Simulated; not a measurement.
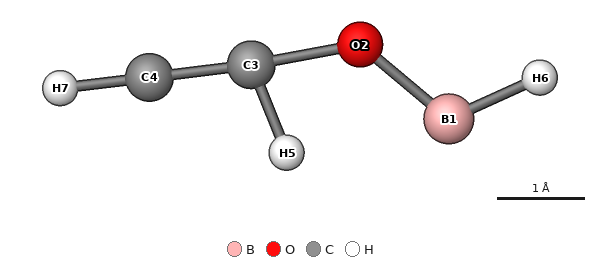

Figure 1. The structure as given in the input (ball-and-stick view, seen on its broad side; atoms are numbered from 1 in the order of the input). Bond lengths as drawn: B–H 1.17 Å, B–O 1.33 Å, C–C 1.20 Å, C–H 1.05 to 1.09 Å and C–O 1.29 Å.

# Geometry relaxation, with input and output: C₂H₃BO

C₂H₃BO, computed with RKS r2SCAN-D4/def2-SVP.

It belongs to a series of runs on one base structure; here: end point B relaxed. Figures and captions count atoms from 1; the log counts them from 0 in places.

What the program printed:
```
The last accepted step is kept in [file] (removed where the run ends without a failure and the disk answers)
Engine: dft, x86_64-unknown-linux-gnu
Functional definition: r2SCAN
  parameter k0 = 0.174
  parameter k1 = 0.065
  parameter a1 = 4.9479
  exchange = r2scan_x(k0 = k0, k1 = k1, a1 = a1)
  correlation = r2scan_c
787 factors; their error is unknown
mean field evaluation 1: about -4815.9966 eV, gradient 6.6e1 eV
mean field evaluation 2: about -4722.6050 eV, gradient 1.6e2 eV
mean field evaluation 4: about -4829.6985 eV, gradient 2.3e1 eV
mean field evaluation 8: about -4830.8719 eV, gradient 3.2e0 eV
mean field evaluation 16: about -4830.9046 eV, gradient 1.5e-2 eV
mean field -4830.90461005 eV, -177.5324699147 hartree, gradient 4.4e-5 eV, S^2 0.000000; 1 other end points of the search recorded, 0 dependent functions left out
the calculation of the forces begins
reference -4830.90461850 eV, -177.5324702251 hartree; 14, 14 occupied and 57, 57 virtual orbitals, 787 factors
relax step   1: F+E_penalty+E_count = -4830.92965263 eV  Δ(F+E_penalty+E_count) = +0.000e0 eV  max|allowed force component| = 8.105e0 eV/Å  Δτ_max = 0.0000 Å  (74 SCF iters, accepted)
these checks for a lower state are left out or cut short: starts, cluster_reference, orbital_swaps, neighbouring_geometries, increment
787 factors; their error is unknown
mean field evaluation 32: about -4833.0936 eV, gradient 1.7e-2 eV
mean field -4833.07279293 eV, -177.6121491657 hartree, gradient 2.3e-5 eV, S^2 0.000000; 1 other end points of the search recorded, 0 dependent functions left out
[... from here on the field's lines of each further geometry are left out, up to the last ...]
relax step   2: F+E_penalty+E_count = -4833.09793758 eV  Δ(F+E_penalty+E_count) = -2.168e0 eV  max|allowed force component| = 4.085e0 eV/Å  Δτ_max = 0.1937 Å  (52 SCF iters, accepted)
relax step   3: F+E_penalty+E_count = -4834.48530555 eV  Δ(F+E_penalty+E_count) = -1.387e0 eV  max|allowed force component| = 2.420e0 eV/Å  Δτ_max = 0.1948 Å  (36 SCF iters, accepted)
relax step   4: F+E_penalty+E_count = -4835.35241437 eV  Δ(F+E_penalty+E_count) = -8.671e-1 eV  max|allowed force component| = 2.736e0 eV/Å  Δτ_max = 0.1923 Å  (38 SCF iters, accepted)
relax step   5: F+E_penalty+E_count = -4836.18678113 eV  Δ(F+E_penalty+E_count) = -8.344e-1 eV  max|allowed force component| = 2.312e0 eV/Å  Δτ_max = 0.1954 Å  (30 SCF iters, accepted)
relax step   6: F+E_penalty+E_count = -4836.92301657 eV  Δ(F+E_penalty+E_count) = -7.362e-1 eV  max|allowed force component| = 1.908e0 eV/Å  Δτ_max = 0.2000 Å  (36 SCF iters, accepted)
relax step   7: F+E_penalty+E_count = -4837.27280572 eV  Δ(F+E_penalty+E_count) = -3.498e-1 eV  max|allowed force component| = 1.161e0 eV/Å  Δτ_max = 0.2000 Å  (29 SCF iters, accepted)
relax step   8: F+E_penalty+E_count = -4837.45203331 eV  Δ(F+E_penalty+E_count) = -1.792e-1 eV  max|allowed force component| = 5.973e-1 eV/Å  Δτ_max = 0.1998 Å  (28 SCF iters, accepted)
relax step   9: F+E_penalty+E_count = -4837.48505693 eV  Δ(F+E_penalty+E_count) = -3.302e-2 eV  max|allowed force component| = 3.116e-1 eV/Å  Δτ_max = 0.2000 Å  (35 SCF iters, accepted)
relax step  10: F+E_penalty+E_count = -4837.49556487 eV  Δ(F+E_penalty+E_count) = -1.051e-2 eV  max|allowed force component| = 3.018e-1 eV/Å  Δτ_max = 0.1002 Å  (27 SCF iters, accepted)
relax step  11: F+E_penalty+E_count = -4837.49353583 eV  Δ(F+E_penalty+E_count) = +2.029e-3 eV  max|allowed force component| = 6.213e-1 eV/Å  Δτ_max = 0.0448 Å  (29 SCF iters, rejected (line search))
relax step  12: F+E_penalty+E_count = -4837.50520384 eV  Δ(F+E_penalty+E_count) = -9.639e-3 eV  max|allowed force component| = 7.937e-2 eV/Å  Δτ_max = 0.0218 Å  (30 SCF iters, accepted)
relax step  13: F+E_penalty+E_count = -4837.50648494 eV  Δ(F+E_penalty+E_count) = -1.281e-3 eV  max|allowed force component| = 4.049e-2 eV/Å  Δτ_max = 0.0188 Å  (30 SCF iters, accepted)
the calculation of the forces begins
reference -4837.48344227 eV, -177.7742375393 hartree; 14, 14 occupied and 57, 57 virtual orbitals, 787 factors
relax step  14: F+E_penalty+E_count = -4837.50655605 eV  Δ(F+E_penalty+E_count) = -7.112e-5 eV  max|allowed force component| = 7.283e-3 eV/Å  Δτ_max = 0.0033 Å  (23 SCF iters, accepted)
```

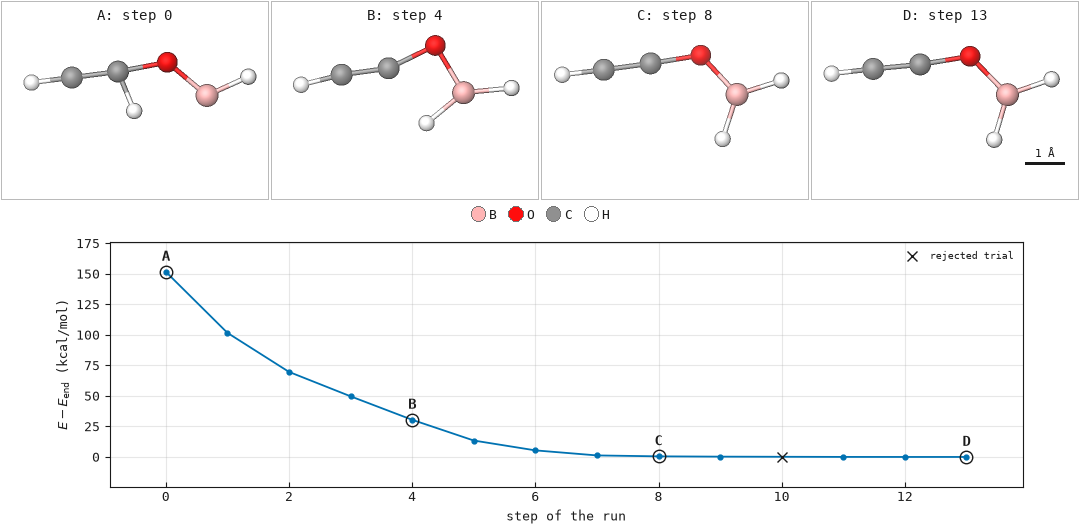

Figure 2. Frames of the relaxation (ball-and-stick view, seen at a tilt) above the curves, on which the letters mark them (the first geometry is step 0 here and step 1 in the log).

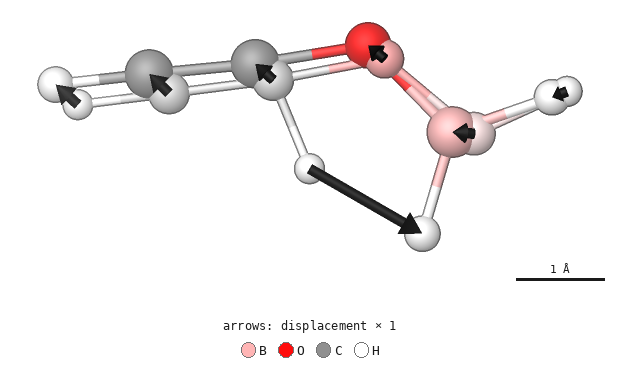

Figure 3. Start (faint) and end (solid) with the displacements as black arrows, at true length (ball-and-stick view, seen at a tilt). The two geometries are laid on each other by the best rigid fit. After 13 geometry steps the energy has fallen by 151.7 kcal/mol. Largest force component: 8.1 eV/Å at the start, 0.0073 eV/Å at the end. The line search rejected the trial step at point 10 (counted from 0) and went back. The largest move after the best rigid fit is that of H5, 1.48 Å. Largest moves by element: H 1.48 Å, C 0.31 Å, B 0.26 Å, O 0.25 Å. Distances before and after: C3–H5 1.090 → 2.710 Å, B1–H5 1.910 → 1.205 Å, B1–O2 1.330 → 1.374 Å, B1–H6 1.172 → 1.201 Å. New bonds form: B1–H5 (1.91 → 1.20 Å). Bonds break: C3–H5 (1.09 → 2.71 Å). Among the angles that change: B1–O2–C3 128.6° → 125.0°. (Atoms are counted from 1 in the order of the input.)

```
787 factors; their error is unknown
mean field -4837.48343364 eV, -177.7742372222 hartree, gradient 1.7e-5 eV, S^2 0.000000; 1 other end points of the search recorded, 0 dependent functions left out
the calculation of the forces begins
reference -4837.48344227 eV, -177.7742375393 hartree; 14, 14 occupied and 57, 57 virtual orbitals, 787 factors
Total energy: -4837.50656468 eV, -177.7750872723 hartree
Atom 0 at    -0.609301     1.093863     0.100422 Å, force    -0.006984     0.007283    -0.003448 eV/Å
Atom 1 at     0.348126     0.302211     0.686670 Å, force     0.003896    -0.004058     0.001305 eV/Å
Atom 2 at     0.774697    -0.830986     0.208548 Å, force     0.002155    -0.002943    -0.000557 eV/Å
Atom 3 at     1.220376    -1.890711    -0.173940 Å, force    -0.002128     0.003578     0.001246 eV/Å
Atom 4 at    -1.112948     0.741261    -0.935481 Å, force     0.001687     0.001341     0.003618 eV/Å
Atom 5 at    -0.867036     2.104515     0.696851 Å, force     0.000747    -0.004217    -0.002128 eV/Å
Atom 6 at     1.603467    -2.828123    -0.527530 Å, force     0.000625    -0.000983    -0.000036 eV/Å
Dipole moment:    -0.060330    -0.009207    -0.092867 e Å
```

Trajectory as extended XYZ (Å, eV, eV/Å), 14 frames, from step=1 to step=14:
```
7
Properties=species:S:1:pos:R:3:forces:R:3 step=1 energy=-4830.92965
B    -0.7702    1.2701    0.1909   -1.8145  -1.2231  -3.2857
O     0.2281    0.4836    0.5822    5.8325   0.7364   8.1054
C     0.5982   -0.6526    0.0907   -1.3075   3.4497   1.3662
C     0.9805   -1.7160   -0.3062    2.1827  -3.1168   0.2812
H    -0.1167   -0.3117   -0.6580   -4.9623   0.2647  -6.4241
H    -0.8932    2.2547    0.8143   -0.2634   1.0067   0.4816
H     1.3307   -2.6361   -0.6584    0.3325  -1.1176  -0.5247
7
Properties=species:S:1:pos:R:3:forces:R:3 step=2 energy=-4833.09794
B    -0.6657    1.2690    0.1341    0.2925  -2.2088  -1.2284
O     0.2553    0.4508    0.7712    2.7778   0.5543   4.0852
C     0.5814   -0.6433    0.1281   -0.8876   0.3303  -0.6453
C     1.0080   -1.7182   -0.3213    0.7603   0.1939   1.1781
H    -0.2838   -0.3184   -0.6684   -2.6918   1.1658  -2.9626
H    -0.9202    2.2890    0.7345   -0.2166   0.1210  -0.2454
H     1.3824   -2.6369   -0.7227   -0.0347  -0.1564  -0.1816
7
Properties=species:S:1:pos:R:3:forces:R:3 step=3 energy=-4834.48531
B    -0.5919    1.1441    0.1285    0.8898  -1.5099   0.6024
O     0.3685    0.4494    0.9297   -0.1814   0.0595  -0.5657
C     0.5547   -0.6187    0.1474    1.0743  -1.5793   0.0287
C     1.0041   -1.6930   -0.3072    0.0133   1.0511   1.0602
H    -0.4126   -0.2131   -0.7476   -1.4906   2.4204  -0.2368
H    -0.9432    2.2373    0.6366   -0.0609  -0.6816  -0.8471
H     1.3778   -2.6139   -0.7319   -0.2445   0.2398  -0.0417
7
Properties=species:S:1:pos:R:3:forces:R:3 step=4 energy=-4835.35241
B    -0.5679    1.0575    0.1374    0.9911  -0.9281   0.5401
O     0.4197    0.4357    0.9647   -1.1125   0.0118  -1.4747
C     0.5675   -0.6334    0.1657    2.3131  -2.0048   1.0552
C     1.0196   -1.6939   -0.2833   -0.2138   0.8900   0.6214
H    -0.5021   -0.0428   -0.7492   -1.7054   2.7364   0.1162
H    -0.9504    2.1754    0.5546   -0.0721  -0.8351  -0.7839
H     1.3710   -2.6065   -0.7343   -0.2005   0.1298  -0.0743
7
Properties=species:S:1:pos:R:3:forces:R:3 step=5 energy=-4836.18678
B    -0.5462    1.0025    0.1319    0.5475   0.6906   1.0819
O     0.4346    0.4192    0.9604   -1.0670  -0.2095  -1.4771
C     0.6065   -0.6613    0.1903    2.3118  -1.1542   1.8908
C     1.0471   -1.7049   -0.2554   -0.0419  -0.0048  -0.0215
H    -0.5947    0.1287   -0.7363   -1.6314   1.5309  -0.7464
H    -0.9541    2.1157    0.4996   -0.0444  -0.7686  -0.5994
H     1.3642   -2.6079   -0.7350   -0.0746  -0.0842  -0.1283
7
Properties=species:S:1:pos:R:3:forces:R:3 step=6 energy=-4836.92302
B    -0.5161    1.0048    0.1589   -0.4938   0.6768  -0.1933
O     0.4517    0.3943    0.9315   -0.6686   0.6089  -0.2550
C     0.7016   -0.6923    0.2583    1.8551  -1.9082   0.6547
C     1.0903   -1.7377   -0.2234   -0.1736   0.2239   0.0285
H    -0.7065    0.2813   -0.8011   -0.8211   0.9621  -0.1872
H    -1.0041    2.0823    0.4738    0.2809  -0.4948  -0.0208
H     1.3406   -2.6407   -0.7424    0.0210  -0.0688  -0.0270
7
Properties=species:S:1:pos:R:3:forces:R:3 step=7 energy=-4837.27281
B    -0.5375    1.0081    0.1259   -0.3364   0.8836   0.2077
O     0.4412    0.3954    0.8701   -0.3885   0.0509  -0.2981
C     0.7559   -0.7242    0.2820    1.1608  -1.1008   0.4012
C     1.1304   -1.7753   -0.1917   -0.1552   0.1212  -0.0449
H    -0.8208    0.4253   -0.8798   -0.4050   0.2745  -0.2239
H    -0.9796    2.0495    0.5508    0.0474  -0.1479  -0.0723
H     1.3679   -2.6869   -0.7017    0.0769  -0.0815   0.0302
7
Properties=species:S:1:pos:R:3:forces:R:3 step=8 energy=-4837.45203
B    -0.5633    1.0453    0.1124   -0.3438   0.4684  -0.0141
O     0.4008    0.3567    0.7961   -0.0087  -0.0355   0.0255
C     0.7873   -0.7726    0.2773    0.4612  -0.5973  -0.0048
C     1.1710   -1.8261   -0.1839   -0.1037   0.1451   0.0377
H    -0.9515    0.5710   -0.9199   -0.1271   0.0884  -0.0850
H    -0.9436    2.0717    0.6119    0.0514  -0.0305  -0.0025
H     1.4567   -2.7539   -0.6384    0.0707  -0.0385   0.0432
7
Properties=species:S:1:pos:R:3:forces:R:3 step=9 energy=-4837.48506
B    -0.6017    1.0840    0.1055   -0.1282   0.0055   0.0290
O     0.2817    0.2621    0.7633    0.3116   0.0345  -0.1465
C     0.7610   -0.8376    0.2489   -0.2701   0.0252   0.1050
C     1.2152   -1.8671   -0.1985    0.0632  -0.0611   0.0467
H    -1.1171    0.6823   -0.9064    0.0413   0.0704  -0.0561
H    -0.8011    2.1554    0.6180   -0.0238  -0.1070   0.0360
H     1.6193   -2.7871   -0.5753    0.0061   0.0325  -0.0141
7
Properties=species:S:1:pos:R:3:forces:R:3 step=10 energy=-4837.49557
B    -0.6028    1.0882    0.1055    0.0073   0.0237   0.0328
O     0.3495    0.2880    0.6942   -0.1796   0.3018   0.0108
C     0.7782   -0.8405    0.2176    0.0110  -0.0757  -0.0562
C     1.2286   -1.8959   -0.1684    0.0129  -0.0598  -0.0393
H    -1.1295    0.7708   -0.9204    0.0234  -0.2332  -0.1902
H    -0.8747    2.1091    0.6651    0.1038   0.0775   0.2352
H     1.6081   -2.8276   -0.5381    0.0214  -0.0344   0.0069
7
Properties=species:S:1:pos:R:3:forces:R:3 step=11 energy=-4837.49354 accepted=F
B    -0.6096    1.1006    0.1032   -0.0409  -0.0479  -0.1024
O     0.3586    0.3215    0.6828    0.1394  -0.3386  -0.0214
C     0.7744   -0.8227    0.2055    0.2856  -0.5395  -0.2011
C     1.2162   -1.8937   -0.1784   -0.0751   0.1914   0.0871
H    -1.1008    0.7397   -0.9351   -0.0373   0.0251  -0.0095
H    -0.8865    2.0985    0.7044   -0.0081   0.0881   0.0326
H     1.6052   -2.8519   -0.5268   -0.2636   0.6213   0.2147
7
Properties=species:S:1:pos:R:3:forces:R:3 step=12 energy=-4837.50520
B    -0.6090    1.0920    0.1023    0.0054   0.0225  -0.0062
O     0.3447    0.2956    0.6901   -0.0260   0.0394  -0.0041
C     0.7755   -0.8371    0.2149   -0.0290   0.0232  -0.0239
C     1.2245   -1.8937   -0.1718    0.0001  -0.0072  -0.0049
H    -1.1228    0.7527   -0.9304    0.0154  -0.0794  -0.0453
H    -0.8645    2.1100    0.6839    0.0301   0.0059   0.0744
H     1.6089   -2.8275   -0.5334    0.0040  -0.0044   0.0099
7
Properties=species:S:1:pos:R:3:forces:R:3 step=13 energy=-4837.50648
B    -0.6096    1.0943    0.0996    0.0365  -0.0236   0.0405
O     0.3476    0.3021    0.6885   -0.0274   0.0199  -0.0238
C     0.7732   -0.8309    0.2089    0.0074   0.0040   0.0102
C     1.2199   -1.8900   -0.1738    0.0010  -0.0091  -0.0063
H    -1.1115    0.7383   -0.9351   -0.0096   0.0067  -0.0123
H    -0.8655    2.1048    0.6964   -0.0078   0.0035  -0.0090
H     1.6034   -2.8266   -0.5289   -0.0001  -0.0015   0.0007
7
Properties=species:S:1:pos:R:3:forces:R:3 step=14 energy=-4837.50656
B    -0.6093    1.0939    0.1004   -0.0070   0.0073  -0.0034
O     0.3481    0.3022    0.6867    0.0039  -0.0041   0.0013
C     0.7747   -0.8310    0.2085    0.0022  -0.0029  -0.0006
C     1.2204   -1.8907   -0.1739   -0.0021   0.0036   0.0012
H    -1.1129    0.7413   -0.9355    0.0017   0.0013   0.0036
H    -0.8670    2.1045    0.6969    0.0007  -0.0042  -0.0021
H     1.6035   -2.8281   -0.5275    0.0006  -0.0010   0.0000
```

This output came from the following input.

Input file:
```yaml
crystal:
  periodic: [false, false, false]
  atoms:
    - { symbol: B, position_ang: [-0.77025, 1.27012, 0.19093] }
    - { symbol: O, position_ang: [0.22812, 0.48364, 0.58221] }
    - { symbol: C, position_ang: [0.59825, -0.65261, 0.09075] }
    - { symbol: C, position_ang: [0.9805, -1.71596, -0.30616] }
    - { symbol: H, position_ang: [-0.11673, -0.31169, -0.65804] }
    - { symbol: H, position_ang: [-0.8932, 2.25466, 0.81426] }
    - { symbol: H, position_ang: [1.33069, -2.63613, -0.65841] }
basis:
  gaussian: { orbitals: def2-SVP }
hamiltonian:
  xc: r2scan
  dispersion: d4
relax:
  f_tol: 0.02
  max_steps: 50
```

Launch command:
```bash
dft run input.yaml --threads 2 --pin off --max-ram 3072MiB --backend cpu --events-out ev --progress --plain --runs-dir out
```

Key numbers:

```csv
quantity,value
outcome,converged
total energy,−4837.5066 eV
mean-field energy,−4837.4834 eV
largest force (length of the vector) at the end,0.011 eV/Å
hardware,"2 threads of AMD EPYC (Zen 5), 16 GiB of memory available, shared host"
wall time,10 s (CPU time 19 s)
peak memory,0.17 GiB
```
